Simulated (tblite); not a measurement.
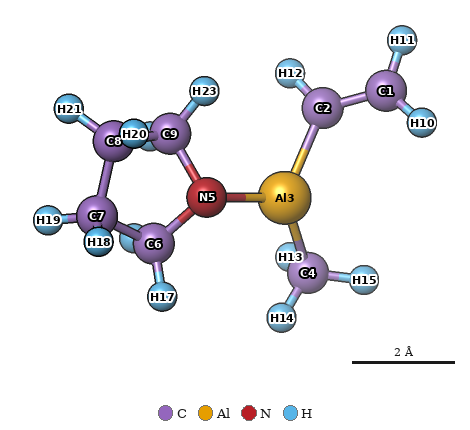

*The starting structure (ball-and-stick view, seen at a tilt; atoms are numbered from 1 in the order of the input). Sticks mark near contacts.*

## Run report: C₇H₁₄AlN, geometry relaxation

- system: C₇H₁₄AlN, SMILES C=[CH][Al]([CH3])[N]1CCCC1
- method: GFN2-xTB geometry optimisation, gas phase (tblite 0.8.0)

It belongs to a series of runs on one base structure; here: H on Al replaced by N-pyrrolidinyl.

### The input
```
{"job": {"kind": "relax", "xc": "GFN2-xTB", "basis": "xTB"}, "charge": 0, "multiplicity": 1}
C      3.224000     1.835600     0.436000
C      2.208100     1.363400    -0.283300
Al     1.286300    -0.327000     0.163600
C      2.187300    -1.993700    -0.423000
N     -0.584000    -0.190100     0.506500
C     -1.401100    -1.222400    -0.061800
C     -2.779200    -0.582500     0.140500
C     -2.524000     0.925200     0.150700
C     -1.081500     0.938200    -0.300500
H      3.623900     1.369900     1.324700
H      3.660600     2.773300     0.111100
H      1.860900     1.892600    -1.144000
H      2.298700    -1.907400    -1.508200
H      1.528900    -2.817600    -0.130000
H      3.180500    -2.060300     0.076400
H     -1.320000    -1.344800    -1.142700
H     -1.408300    -2.174200     0.489900
H     -3.178900    -0.881500     1.116800
H     -3.436300    -0.827000    -0.703500
H     -2.595400     1.301100     1.194600
H     -3.213500     1.453400    -0.553700
H     -1.010300     0.658100    -1.358200
H     -0.531500     1.844600    -0.014800
```

The first line tells a small driver script what to run in tblite; the rest is the geometry in Å.

Run on 1 CPU thread, shared host.

Run as:
```bash
OMP_NUM_THREADS=1 python <driver script> task.json out
```

### The program's output
```
step      E/eV     max force
  0    -708.28906    2.706
  1    -708.54796    1.570
  2    -708.70733    0.981
  3    -708.78483    0.847
  4    -708.85781    0.635
  5    -708.89601    0.598
  6    -708.94643    0.674
  7    -708.99540    0.487
  8    -709.02401    0.384
  9    -709.04842    0.444
 10    -709.07777    0.527
 11    -709.11538    0.534
 12    -709.15732    0.427
 13    -709.18873    0.294
 14    -709.20264    0.206
 15    -709.21168    0.237
 16    -709.22351    0.245
 17    -709.23579    0.273
 18    -709.24699    0.278
 19    -709.25569    0.187
 20    -709.26267    0.171
 21    -709.26856    0.148
 22    -709.27353    0.168
 23    -709.27782    0.153
 24    -709.28190    0.173
 25    -709.28602    0.152
 26    -709.29036    0.140
 27    -709.29494    0.158
 28    -709.29992    0.152
 29    -709.30542    0.163
 30    -709.31121    0.181
 31    -709.31738    0.203
 32    -709.32449    0.209
 33    -709.33306    0.265
 34    -709.34274    0.283
 35    -709.35128    0.177
 36    -709.35689    0.154
 37    -709.36095    0.155
 38    -709.36572    0.226
 39    -709.37112    0.299
 40    -709.37783    0.272
 41    -709.38613    0.178
 42    -709.39100    0.161
 43    -709.39911    0.223
 44    -709.40698    0.290
 45    -709.41496    0.242
 46    -709.42240    0.228
 47    -709.42872    0.182
 48    -709.43255    0.264
 49    -709.43675    0.191
 50    -709.44010    0.102
 51    -709.44273    0.125
 52    -709.44608    0.120
 53    -709.44879    0.108
 54    -709.45112    0.102
 55    -709.45345    0.106
 56    -709.45652    0.104
 57    -709.46018    0.136
 58    -709.46413    0.158
 59    -709.46806    0.133
 60    -709.47145    0.119
 61    -709.47385    0.114
 62    -709.47520    0.105
 63    -709.47662    0.080
 64    -709.47769    0.079
 65    -709.47871    0.063
 66    -709.47960    0.062
 67    -709.48036    0.054
 68    -709.48102    0.047
 69    -709.48177    0.053
 70    -709.48248    0.050
 71    -709.48318    0.059
 72    -709.48390    0.063
 73    -709.48474    0.058
 74    -709.48572    0.057
 75    -709.48689    0.063
 76    -709.48814    0.079
 77    -709.48931    0.080
 78    -709.49024    0.065
 79    -709.49097    0.059
 80    -709.49159    0.055
 81    -709.49222    0.052
 82    -709.49296    0.070
 83    -709.49383    0.070
 84    -709.49487    0.070
 85    -709.49611    0.089
 86    -709.49770    0.092
 87    -709.49942    0.081
 88    -709.50110    0.083
 89    -709.50258    0.097
 90    -709.50425    0.093
 91    -709.50615    0.090
 92    -709.50821    0.103
 93    -709.50970    0.074
 94    -709.51110    0.107
 95    -709.51240    0.084
 96    -709.51393    0.060
 97    -709.51480    0.064
 98    -709.51549    0.066
 99    -709.51604    0.058
100    -709.51672    0.056
101    -709.51757    0.065
102    -709.51850    0.057
103    -709.51935    0.082
104    -709.52019    0.069
105    -709.52115    0.048
106    -709.52176    0.065
107    -709.52245    0.045
108    -709.52308    0.044
109    -709.52348    0.042
110    -709.52379    0.038
111    -709.52409    0.043
112    -709.52435    0.032
113    -709.52460    0.033
114    -709.52490    0.030
115    -709.52518    0.034
116    -709.52544    0.034
117    -709.52569    0.032
118    -709.52599    0.037
119    -709.52642    0.049
120    -709.52694    0.055
121    -709.52746    0.048
122    -709.52793    0.045
123    -709.52841    0.037
124    -709.52894    0.042
125    -709.52944    0.049
126    -709.52986    0.044
127    -709.53023    0.058
128    -709.53062    0.048
129    -709.53095    0.043
130    -709.53120    0.034
131    -709.53134    0.028
132    -709.53146    0.019
133    -709.53155    0.017
134    -709.53166    0.020
135    -709.53178    0.026
136    -709.53193    0.025
137    -709.53211    0.026
138    -709.53228    0.025
139    -709.53241    0.024
140    -709.53253    0.023
141    -709.53266    0.027
142    -709.53279    0.024
143    -709.53293    0.025
144    -709.53308    0.023
145    -709.53324    0.023
146    -709.53340    0.025
147    -709.53354    0.026
148    -709.53365    0.022
149    -709.53376    0.021
150    -709.53386    0.019
151    -709.53395    0.023
152    -709.53403    0.019
153    -709.53408    0.013
154    -709.53411    0.013
155    -709.53414    0.010
```

### Trajectory as extended XYZ (Å, eV, eV/Å), 5 of the 156 frames kept, from step=0 to step=155
```
23
Properties=species:S:1:pos:R:3:forces:R:3 step=0 energy=-708.28906
C     3.2240    1.8356    0.4360   -0.0980   0.6950  -0.5950
C     2.2081    1.3634   -0.2833   -0.1440  -0.9870   1.0250
Al    1.2863   -0.3270    0.1636   -0.9460   0.2140   0.0160
C     2.1873   -1.9937   -0.4230    0.0440   0.5160   0.7620
N    -0.5840   -0.1901    0.5065    2.4250  -0.1620  -1.1900
C    -1.4011   -1.2224   -0.0618   -1.3610  -0.5020   1.0770
C    -2.7792   -0.5825    0.1405   -1.2080  -0.1160   0.0210
C    -2.5240    0.9252    0.1507   -0.7400   0.4620  -0.2310
C    -1.0815    0.9382   -0.3005    0.5860   0.3610   1.1940
H     3.6239    1.3699    1.3247   -0.0840  -0.0020  -0.1360
H     3.6606    2.7733    0.1111    0.4220   0.0370   0.3260
H     1.8609    1.8926   -1.1440    0.0760   0.6510  -0.4810
H     2.2987   -1.9074   -1.5082    0.1470  -0.4310   0.2210
H     1.5289   -2.8176   -0.1300    0.4360  -0.2940  -0.3080
H     3.1805   -2.0603    0.0764   -0.5610  -0.2970  -0.5340
H    -1.3200   -1.3448   -1.1427    0.6010  -0.4320  -0.1880
H    -1.4083   -2.1742    0.4899    0.5350   0.1370  -0.3580
H    -3.1789   -0.8815    1.1168   -0.2650  -0.1260  -0.4670
H    -3.4363   -0.8270   -0.7035   -0.1940  -0.2340   0.5020
H    -2.5954    1.3011    1.1946   -0.0650   0.0650  -0.8520
H    -3.2135    1.4534   -0.5537    0.4920  -0.1630   0.7740
H    -1.0103    0.6581   -1.3582    0.0480   0.6470  -0.1460
H    -0.5315    1.8446   -0.0148   -0.1440  -0.0370  -0.4320
23
Properties=species:S:1:pos:R:3:forces:R:3 step=39 energy=-709.37112
C     3.2754    1.8511    0.4894    0.0230   0.0060  -0.0200
C     2.2518    1.4421   -0.2624    0.0130   0.0270   0.0140
Al    1.3231   -0.3299   -0.2722   -0.0860   0.2840   0.0370
C     2.2141   -2.1010   -0.3155    0.1250  -0.0760  -0.0210
N    -0.4727   -0.1663   -0.2720   -0.1100  -0.1400  -0.0720
C    -1.4645   -1.2439   -0.2323    0.0300  -0.0020  -0.0340
C    -2.7974   -0.5997    0.2059    0.0210  -0.0140  -0.0210
C    -2.5242    0.9088    0.2569    0.1010   0.0430  -0.0310
C    -1.2123    1.0688   -0.5193    0.1420  -0.1780  -0.0700
H     3.7731    1.2113    1.2095   -0.0950   0.0230  -0.1200
H     3.6807    2.8582    0.4204   -0.0160  -0.1060   0.0360
H     1.8513    2.2080   -0.9423    0.0190  -0.1030   0.0650
H     2.5563   -2.4597   -1.2962   -0.0730   0.1430   0.1390
H     1.6160   -2.9045    0.1191   -0.0840  -0.0360   0.0200
H     3.1074   -2.0024    0.3099    0.1180  -0.0750  -0.0100
H    -1.5930   -1.7054   -1.2225    0.0130   0.0540   0.0110
H    -1.1433   -2.0356    0.4543    0.0240   0.1190  -0.0490
H    -3.1227   -0.9716    1.1766   -0.0040  -0.0140  -0.0340
H    -3.5701   -0.8258   -0.5280   -0.0560  -0.0100   0.0450
H    -2.3914    1.2345    1.2885    0.0200   0.0150  -0.0090
H    -3.3282    1.4895   -0.1960    0.0250  -0.0140   0.0690
H    -1.4241    1.1827   -1.5952   -0.0580   0.0200   0.0800
H    -0.6102    1.9179   -0.1890   -0.0920   0.0350  -0.0280
23
Properties=species:S:1:pos:R:3:forces:R:3 step=78 energy=-709.49024
C     3.3198    1.7319    0.4707   -0.0060  -0.0170  -0.0210
C     2.1690    1.5651   -0.1806   -0.0090   0.0020   0.0040
Al    1.2550   -0.1992   -0.2649    0.0220  -0.0360  -0.0050
C     2.1784   -1.9508   -0.0533   -0.0200   0.0090   0.0290
N    -0.5117   -0.1829   -0.6077   -0.0020   0.0110   0.0310
C    -1.4943   -1.2517   -0.4969   -0.0320   0.0030   0.0000
C    -2.7034   -0.6401    0.2536   -0.0030   0.0020   0.0010
C    -2.3842    0.8600    0.3311    0.0160   0.0200   0.0140
C    -1.3083    1.0227   -0.7467   -0.0330   0.0170   0.0140
H     3.7907    0.9163    1.0023    0.0190   0.0090  -0.0350
H     3.8515    2.6760    0.5095   -0.0120  -0.0120   0.0260
H     1.7672    2.4505   -0.6805    0.0090  -0.0070   0.0020
H     2.4764   -2.3841   -1.0127   -0.0110   0.0170  -0.0220
H     1.5236   -2.6858    0.4244    0.0110  -0.0220   0.0210
H     3.0872   -1.8856    0.5505    0.0030   0.0130   0.0130
H    -1.8106   -1.5830   -1.4967   -0.0140   0.0100   0.0150
H    -1.0737   -2.1126    0.0271    0.0290   0.0270  -0.0350
H    -2.8217   -1.0760    1.2448    0.0190   0.0130  -0.0050
H    -3.6239   -0.8129   -0.3030   -0.0050  -0.0140  -0.0060
H    -1.9543    1.1027    1.3040   -0.0080   0.0160  -0.0030
H    -3.2531    1.4958    0.1622    0.0140  -0.0630  -0.0110
H    -1.7929    1.0567   -1.7342    0.0490   0.0290  -0.0210
H    -0.6915    1.9143   -0.6155   -0.0380  -0.0260  -0.0050
23
Properties=species:S:1:pos:R:3:forces:R:3 step=116 energy=-709.52544
C     3.4128    1.6320    0.3344    0.0040  -0.0040  -0.0260
C     2.1503    1.5493   -0.0817    0.0160   0.0030  -0.0010
Al    1.2278   -0.2034   -0.1881   -0.0060   0.0030   0.0070
C     2.1685   -1.9381    0.0834   -0.0030  -0.0090   0.0120
N    -0.5199   -0.1199   -0.6052   -0.0030  -0.0070  -0.0030
C    -1.5017   -1.1877   -0.6298   -0.0090  -0.0140   0.0100
C    -2.6281   -0.6998    0.3000   -0.0120  -0.0050   0.0050
C    -2.5142    0.8350    0.2435   -0.0170  -0.0100   0.0140
C    -1.3256    1.0850   -0.7017   -0.0030   0.0040   0.0070
H     3.9588    0.7509    0.6437    0.0150   0.0290  -0.0100
H     3.9682    2.5615    0.3858   -0.0040  -0.0080   0.0220
H     1.6690    2.4838   -0.3782    0.0290   0.0100   0.0070
H     2.3989   -2.4305   -0.8672   -0.0130   0.0010   0.0010
H     1.5947   -2.6595    0.6733   -0.0210   0.0120  -0.0050
H     3.1234   -1.7954    0.5984   -0.0080   0.0020  -0.0100
H    -1.8996   -1.3152   -1.6478    0.0040  -0.0060   0.0000
H    -1.0622   -2.1333   -0.3081    0.0180   0.0080  -0.0030
H    -2.4606   -1.0590    1.3157    0.0000   0.0010  -0.0240
H    -3.6025   -1.0542   -0.0336    0.0090   0.0020   0.0060
H    -2.2970    1.2407    1.2314   -0.0120  -0.0080  -0.0020
H    -3.4252    1.3023   -0.1272    0.0020   0.0000  -0.0020
H    -1.6946    1.2170   -1.7297    0.0010  -0.0100  -0.0010
H    -0.7461    1.9654   -0.4238    0.0160   0.0060  -0.0060
23
Properties=species:S:1:pos:R:3:forces:R:3 step=155 energy=-709.53414
C     3.5061    1.6263    0.2620   -0.0020   0.0010  -0.0030
C     2.2082    1.5793   -0.0340    0.0030   0.0050   0.0030
Al    1.2356   -0.1461   -0.1527   -0.0020   0.0000  -0.0040
C     2.0749   -1.9296    0.1283   -0.0010  -0.0020   0.0020
N    -0.5068   -0.0556   -0.5906   -0.0040   0.0040   0.0070
C    -1.4406   -1.1654   -0.6466    0.0070  -0.0020  -0.0040
C    -2.5871   -0.7458    0.2883    0.0030  -0.0040  -0.0050
C    -2.5723    0.7922    0.2171    0.0030   0.0030  -0.0010
C    -1.3610    1.1150   -0.6806   -0.0030   0.0020   0.0000
H     4.0737    0.7264    0.4547    0.0000   0.0000  -0.0010
H     4.0717    2.5486    0.3284    0.0010  -0.0050   0.0010
H     1.7161    2.5374   -0.2165   -0.0040   0.0010  -0.0020
H     2.2009   -2.4714   -0.8148    0.0010  -0.0020   0.0000
H     1.4723   -2.5757    0.7743   -0.0010   0.0010   0.0090
H     3.0657   -1.8576    0.5850    0.0060   0.0030  -0.0060
H    -1.8271   -1.2872   -1.6697   -0.0020  -0.0020   0.0050
H    -0.9584   -2.0962   -0.3435    0.0000   0.0020  -0.0030
H    -2.3785   -1.0820    1.3037   -0.0030  -0.0040   0.0040
H    -3.5401   -1.1681   -0.0257   -0.0060   0.0030  -0.0070
H    -2.4354    1.2216    1.2090   -0.0030   0.0030  -0.0030
H    -3.4935    1.1911   -0.2052    0.0020   0.0020   0.0030
H    -1.7024    1.2572   -1.7169   -0.0010  -0.0020   0.0020
H    -0.8268    2.0125   -0.3664    0.0050  -0.0070   0.0030
```

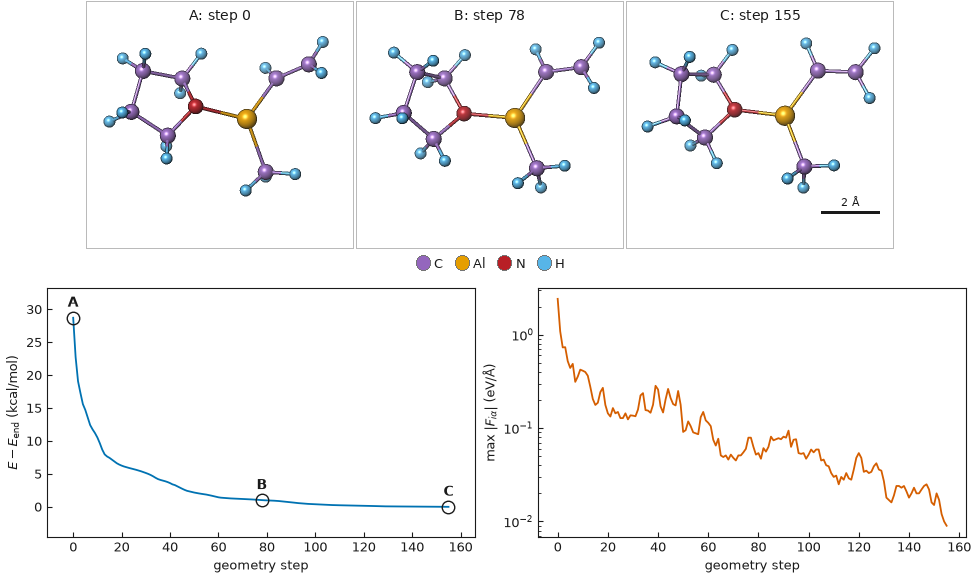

*Frames of the relaxation (ball-and-stick view, seen on its broad side) above the curves, on which the letters mark them (steps are counted from 0).*

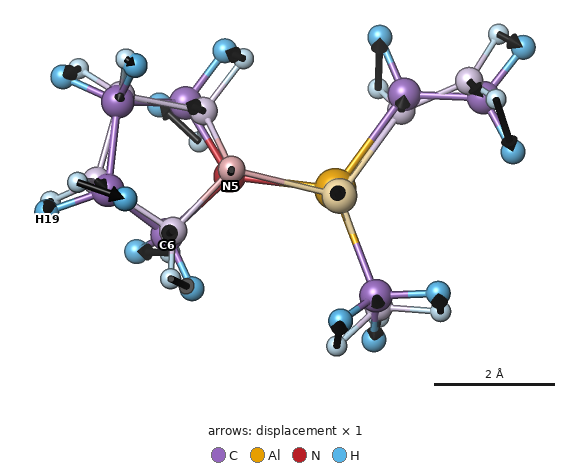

*Start (faint) and end (solid) with the displacements as black arrows, at true length (ball-and-stick view, seen on its broad side). The two geometries are laid on each other by the best rigid fit.*

The energy falls by 28.7 kcal/mol in 155 geometry steps. The largest force component goes from 2.4 to 0.009 eV/Å. The largest moves after the best rigid fit, 1.17 Å, are those of H10 and H12. By element the largest moves are H 1.17 Å, N 1.11 Å, C 0.61 Å, Al 0.37 Å. Among the contacts that change: Al3–N5 1.906 → 1.799 Å, C8–C9 1.511 → 1.542 Å, C8–H21 1.118 → 1.089 Å, C2–H12 1.068 → 1.092 Å. Among the angles that change: Al3–N5–C9 106.7° → 128.7°, Al3–N5–C6 115.9° → 126.4°, C2–Al3–C4 116.1° → 124.3°. (Atoms are counted from 1 in the order of the input.)

### Results in brief

```csv
quantity,value
outcome,converged
total energy,−709.5341 eV
wall time,1.7 s
peak memory,0.18 GiB
```

Hardware: one thread of Arm Neoverse V1. The machine was shared with other jobs.
